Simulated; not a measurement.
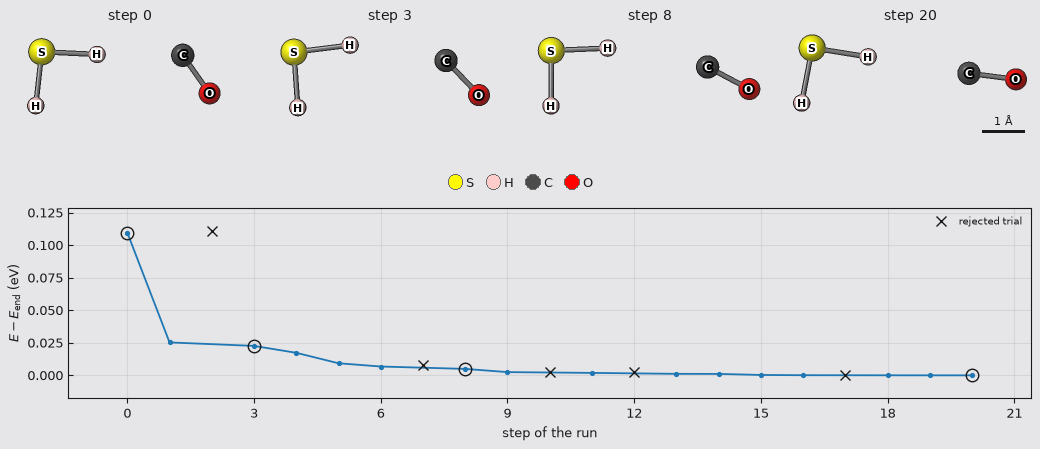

Frames of a relaxation of CH2OS, marked on the history of the run. The picture is a ball-and-stick view, seen face on.

The run prepares the start of a later molecular dynamics calculation, from a guessed geometry.

The calculation used RKS PBE-D4/cc-pVDZ. (no spin polarisation; force threshold 0.02 eV/Å; at most 40 steps)

**What happens along the run?**

The atom that moves furthest after the best rigid fit is the O atom (0.72 Å). By element the largest moves are O 0.72 Å, C 0.46 Å, H 0.35 Å, S 0.25 Å. Near-neighbour distances that change, for instance: H–S 1.328 → 1.366 Å, C–O 1.129 → 1.145 Å. Over 15 accepted moves (20 points after the start) the energy falls by 0.110 eV. Largest force component: 1.4 eV/Å at the start, 0.014 eV/Å at the end. The line search rejected the trial steps at points 2, 7, 10, 12, 17 of the run, counted from 0. The forces were under the threshold at step 9 (counted from 0), but the run went on from there. From step 0 to 3: an H atom moves most (0.28 Å), energy −0.087 eV. From step 3 to 8: the O atom moves most (0.29 Å), energy −0.018 eV. From step 8 to 20: the O atom moves most (0.28 Å), energy −0.005 eV.

```tsv
step	E − E(0), eV	largest force component, eV/Å	note
0	0.0000	1.3511	
1	-0.0843	0.1749	
2	0.0014	3.3122	rejected
3	-0.0870	0.8440	
4	-0.0923	0.9407	
5	-0.1003	0.2807	
6	-0.1028	0.2223	
7	-0.1013	0.8868	rejected
8	-0.1047	0.0762	
9	-0.1071	0.0073	
10	-0.1067	0.5617	rejected
11	-0.1077	0.1094	
12	-0.1071	0.6093	rejected
13	-0.1085	0.0201	
14	-0.1085	0.3077	
15	-0.1093	0.0059	
16	-0.1095	0.0505	
17	-0.1094	0.1910	rejected
18	-0.1096	0.0020	
19	-0.1096	0.0354	
20	-0.1096	0.0137
```

Cost: the PBE-D4/cc-pVDZ relaxation behind this (5 atoms in its input) needed 15 s on one thread of AMD EPYC 7B13 (Zen 3), with a peak memory of 0.13 GiB. Launch command: `dft run input.yaml --threads 1 --pin off --max-ram 2048MiB --backend cpu --events-out ev --progress --plain --runs-dir out`. The host was shared with other jobs. The program was a development build.
